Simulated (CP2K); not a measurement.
# Maleic anhydride: O 1s absorption

The O K edge of one free molecule of maleic anhydride (C₄H₂O₃), computed by linear-response time-dependent DFT in CP2K (PBE with 45 % exact exchange, aug-cc-pVDZ basis) at a relaxed geometry; the core level is corrected by the GW2X method. Each line is drawn as a Gaussian of 0.4 eV full width. Dashed lines mark the ionisation thresholds.

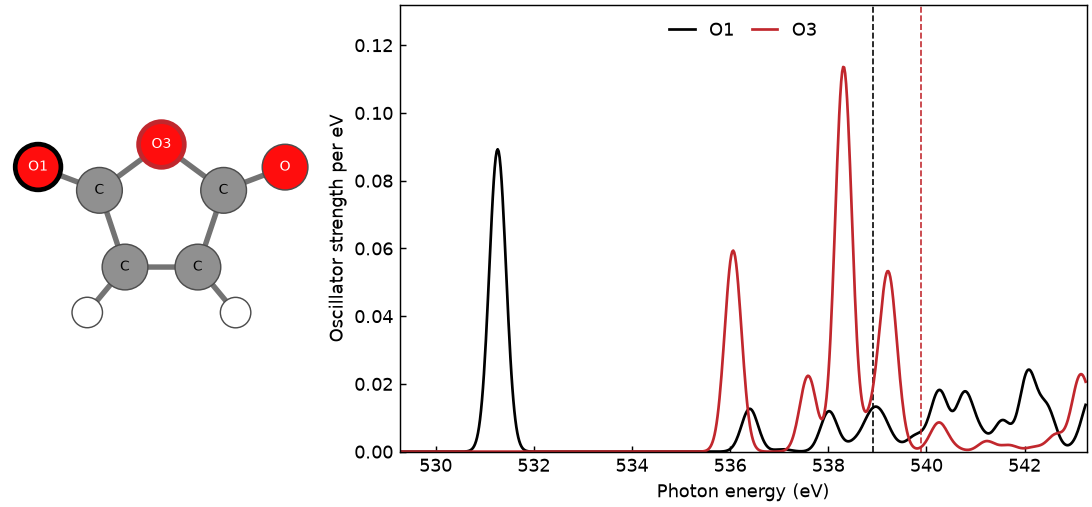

The first maxima lie at 531.3 eV for O1 (bonded to C) and 536.1 eV for O3 (bonded to two C). The level of O3 is the deepest: its ionisation energy, 539.9 eV, exceeds that of O1 by 1.0 eV. O1 stands for two atoms with the same bonds; the curves are for one atom. Measured lines are widened by vibrations, which aren't included, and lines and thresholds may lie up to about 3 eV away. Past the threshold the finite basis replaces the continuum by separate lines, which shouldn't be read one by one.

The run (CP2K, core-level spectrum, PBEh(45%), all-electron, C4H2O3, 9 atoms, basis aug-cc-pVDZ) took 18 s on 4 threads of Arm Neoverse V1, shared host.
